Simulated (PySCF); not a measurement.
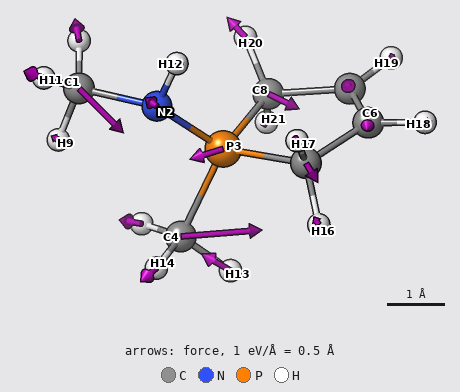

Starting geometry of C6H13NP (charge +1) with the computed forces as purple arrows. Style: ball-and-stick. Shown face on.

The start comes from GFN2-xTB. Its atoms were then displaced at random by about 0.01 Å.

Computed with PBE0-D3(BJ)/def2-SVP geometry optimisation, gas phase (PySCF). 

### What follows when this structure is relaxed?

It isn't relaxed: the largest force vector, on a C atom, is 2.93 eV/Å. The final displacements have little in common with the starting forces (cosine between the two patterns 0.04). After 17 geometry steps the energy has fallen by 0.225 eV. The largest moves after the best rigid fit, 0.55 Å, are those of H atoms. By element the largest moves are H 0.55 Å, C 0.27 Å, P 0.12 Å, N 0.12 Å. Among the contacts that change: C–H 1.145 → 1.100 Å, C–P 1.825 → 1.790 Å, C–H 1.070 → 1.099 Å, C–N 1.488 → 1.459 Å. Among the angles between lasting bonds that change: C–C–H 109.1° → 113.8°, H–C–H 114.1° → 109.5°, C–N–H 110.9° → 114.7°. Among other motions, torsion angles change about C–P by about 20°, C–P by about 20°. The run took 4.5 min on 1 thread of Intel(R) Xeon(R) Platinum 8488C, on a shared host.
